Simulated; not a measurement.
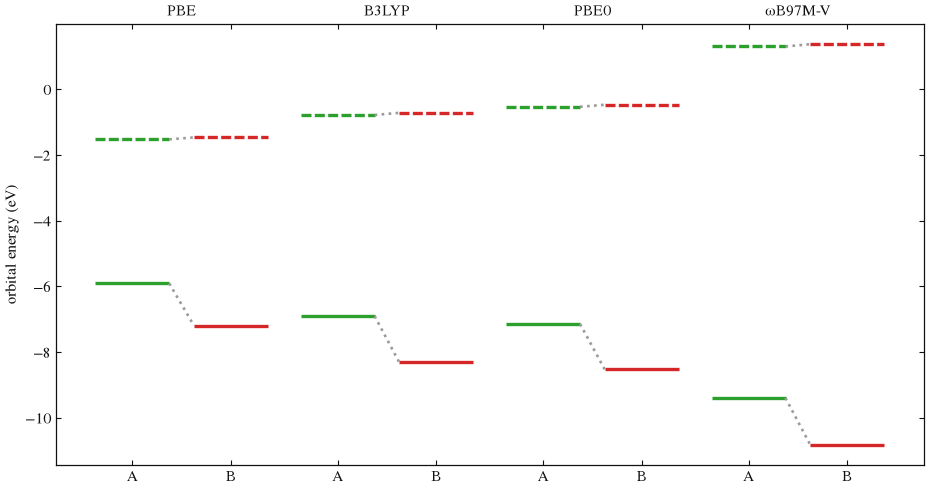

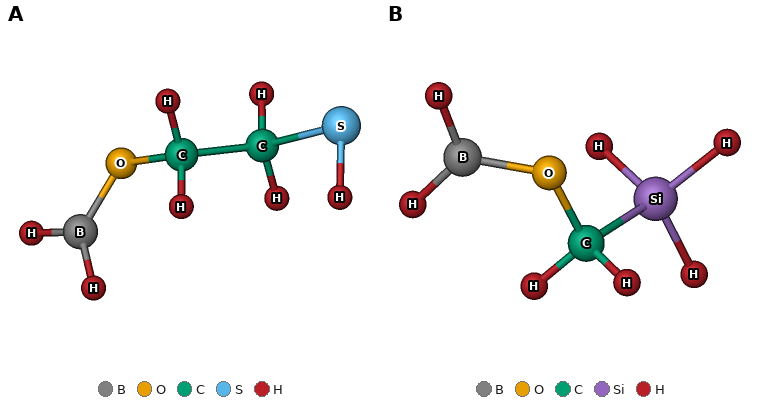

One change: A, C₂H₇BOS (SMILES BOCCS), becomes B, CH₇BOSi (SMILES BOC[SiH3]). CH₃S (bound through C) on C is replaced by SiH₃. HOMO (solid) and LUMO (dashed) computed in def2-TZVPP at PBE0-D4/def2-TZVP geometries, both minima by their frequencies, gas phase. Empty levels above zero depend strongly on the basis.

**What does the change do to HOMO and LUMO?**

PBE: the HOMO falls by 1.28 eV, the LUMO rises by 0.06 eV, and the separation goes from 4.39 to 5.73 eV. B3LYP: the HOMO falls by 1.41 eV, the LUMO rises by 0.07 eV, and the separation goes from 6.12 to 7.60 eV. PBE0: the HOMO falls by 1.38 eV, the LUMO rises by 0.06 eV, and the separation goes from 6.61 to 8.06 eV. ωB97M-V: the HOMO falls by 1.42 eV, the LUMO rises by 0.07 eV, and the separation goes from 10.70 to 12.19 eV.

**Do the functionals agree on the effect?**

They agree on the direction for both levels; the HOMO shift lies between −1.42 and −1.28 eV and the LUMO shift between 0.06 and 0.07 eV, while the separations themselves differ by up to 6.5 eV between functionals.

Known limits of this run: one conformer of each flexible molecule.
